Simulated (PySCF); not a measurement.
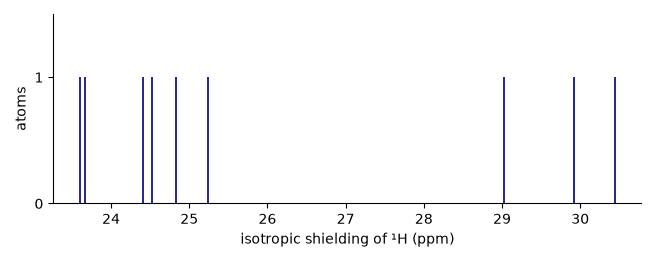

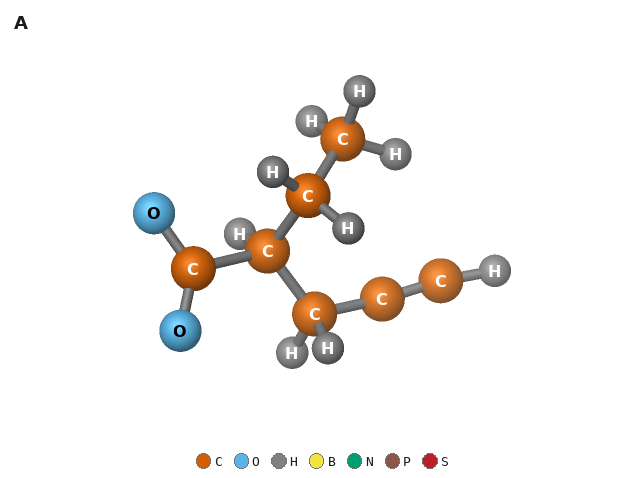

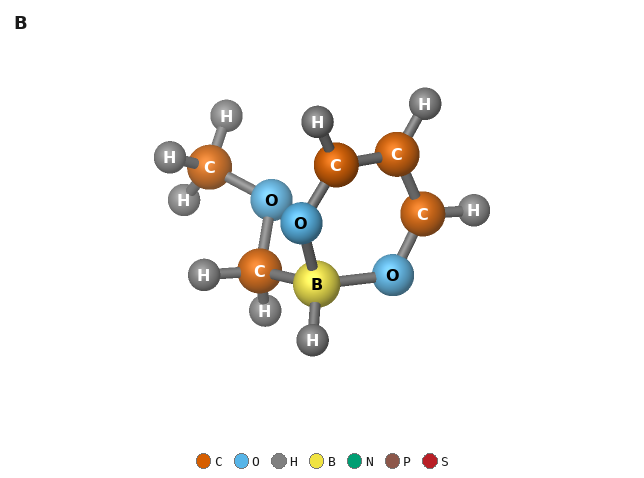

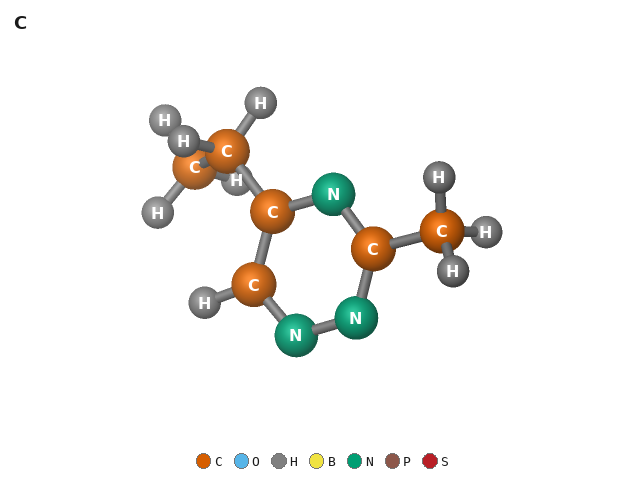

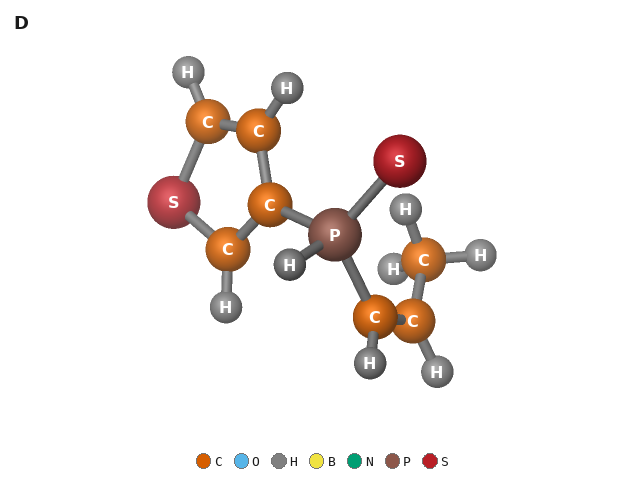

The sticks are computed shieldings of one of the molecules, for one fixed geometry (GFN2-xTB) with near-equal lines merged to their mean. Low shielding means a high chemical shift. Method: GIAO PBE0/pcSseg-1 NMR shielding, non-relativistic, gas phase (PySCF 2.14.0).

Question: Match the spectrum to a structure.

Answer: D, `C/C=C\[P@@H](=S)c1ccsc1`. Its 9 H atoms give lines at 23.60, 23.66, 24.41, 24.52, 24.83, 25.23, 29.03, 29.92, 30.44 ppm.

The geometry is semi-empirical. Around P such bond lengths and angles can be off by a tenth of an ångström or more and by several degrees, and values that hang on the shape move with them.

Cost: 4 timed runs behind this (PBE0/pcSseg-1 NMR shielding; inputs of 18 to 19 atoms) took 73 s to 2.9 min of wall time each, on one thread (processor not recorded).
